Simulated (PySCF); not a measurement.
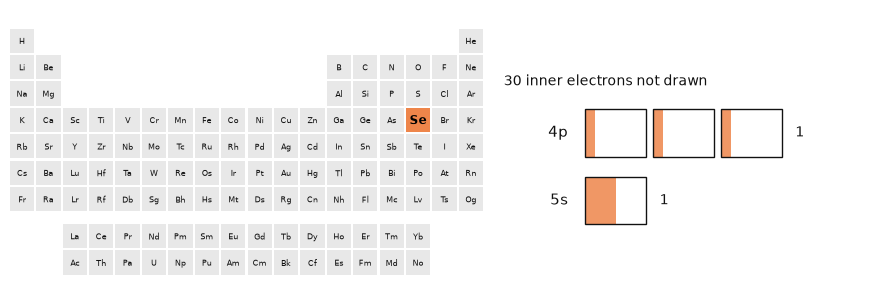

*Left, the place of selenium in the periodic table; right, the outer shells of the nominal configuration: a box for each of the 2l + 1 orbitals, shaded by the share of the shell that is filled, with the electron count at the right.*

**Atomic calculation, with input and output: Se²⁺**

- system: Se²⁺, configuration 1s2 2s2 2p6 3s2 3p6 3d10 4s2 4p1 5s1, multiplicity 3.
- method: unrestricted r2SCAN, aug-cc-pVDZ-DK, spin-free X2C-1e, Gaussian nucleus (PySCF)

## The input
```python
from pyscf import gto, scf, dft, mp, cc
import basis_set_exchange as bse
mol = gto.M(atom="Se 0 0 0", charge=2, spin=2, symmetry="D2h",
            basis=gto.basis.parse(bse.get_basis("aug-cc-pVDZ-DK", elements=["Se"], fmt="nwchem")),
            nucmod="G")
mf = dft.UKS(mol, xc="R2SCAN").sfx2c1e()
mf.irrep_nelec = {'Ag': (7, 6), 'B1g': (1, 1), 'B2g': (1, 1), 'B3g': (1, 1), 'B1u': (2, 2), 'B2u': (3, 2), 'B3u': (2, 2)}
mf.kernel()
```

The script is an equivalent of what the driver set up; the driver started from orbitals of its own, so the log can be shorter than this script's would be, and it computed the properties (radii, ⟨L²⟩, response) afterwards. It held the occupations shell by shell, which the script's counts by irreducible representation don't always enforce.

Hardware: 1 CPU thread, shared host.

## The program's output (extracts)
```
damping factor = 0
level_shift factor = 0
DIIS = <class 'pyscf.scf.diis.CDIIS'>
diis_start_cycle = 1
diis_space = 10
diis_damp = 0
SCF conv_tol = 1e-09
SCF conv_tol_grad = None
number electrons alpha = 17  beta = 15
XC functionals = R2SCAN
    J. W. Furness, A. D. Kaplan, J. Ning, J. P. Perdew, and J. Sun.,  J. Phys. Chem. Lett. 11, 8208-8215 (2020)
    J. W. Furness, A. D. Kaplan, J. Ning, J. P. Perdew, and J. Sun.,  J. Phys. Chem. Lett. 11, 9248-9248 (2020)
    J. W. Furness, A. D. Kaplan, J. Ning, J. P. Perdew, and J. Sun.,  J. Phys. Chem. Lett. 11, 8208-8215 (2020)
    J. W. Furness, A. D. Kaplan, J. Ning, J. P. Perdew, and J. Sun.,  J. Phys. Chem. Lett. 11, 9248-9248 (2020)
cycle= 1 E= -2427.95563978798  delta_E= -0.01  |g|= 0.0444  |ddm|= 0.86
cycle= 2 E= -2427.96006784643  delta_E= -0.00443  |g|= 0.0196  |ddm|= 0.598
cycle= 3 E= -2427.96196925679  delta_E= -0.0019  |g|= 0.00783  |ddm|= 0.451
cycle= 4 E= -2427.9629955594  delta_E= -0.00103  |g|= 0.00347  |ddm|= 0.573
cycle= 5 E= -2427.96301971454  delta_E= -2.42e-05  |g|= 0.00214  |ddm|= 0.0444
cycle= 6 E= -2427.96307061846  delta_E= -5.09e-05  |g|= 0.000437  |ddm|= 0.172
cycle= 7 E= -2427.96307148553  delta_E= -8.67e-07  |g|= 0.000237  |ddm|= 0.00574
cycle= 8 E= -2427.96307140617  delta_E= 7.94e-08  |g|= 0.00023  |ddm|= 0.000447
cycle= 9 E= -2427.96307037599  delta_E= 1.03e-06  |g|= 1.82e-05  |ddm|= 0.0121
cycle= 10 E= -2427.96307037628  delta_E= -2.88e-10  |g|= 3.48e-06  |ddm|= 0.000244
converged SCF energy = -2427.96307037628  <S^2> = 2.0030404  2S+1 = 3.0020262
```

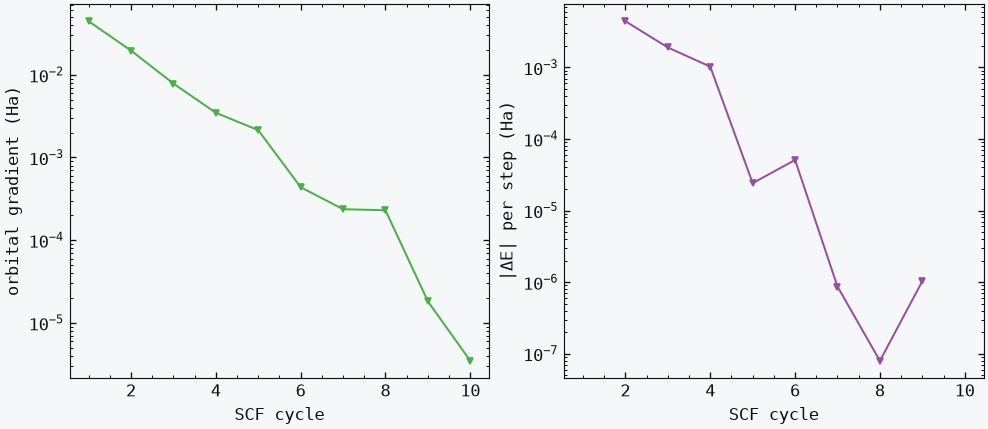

*Convergence: orbital gradient and change of the energy from step to step (the smallest changes aren't drawn) against the SCF cycle.*

The residual falls almost steadily, with no more than small rises or pauses. It goes from 0.044 to 3.5×10⁻⁶ in 10 steps.

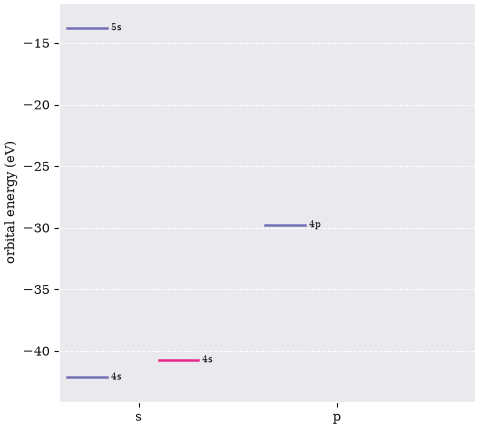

*Orbital energies of the mean field, from the top down to −42.1 eV, by angular momentum, α spin at the left of each column and β at the right; ×n counts the orbitals under one label. Empty levels that the record names by l alone aren't drawn.*

The highest filled orbital is 5s α at −13.8 eV, the lowest empty one p α at −28.8 eV.

## Results in brief

```tsv
quantity	value
outcome	converged
total energy	−2427.9631 hartree
⟨S²⟩	2.003
⟨L²⟩	4.60
SCF iterations	10
CPU time	1.4 s (integrals apart)
```

## Notes

The driver held the occupations shell by shell, and empty p levels lie below the filled 5s. This is not the ground configuration of the species. ⟨L²⟩ departs from that of the intended term, so the determinant mixes terms. Caveats: populations left the configuration by 0.43 electrons.
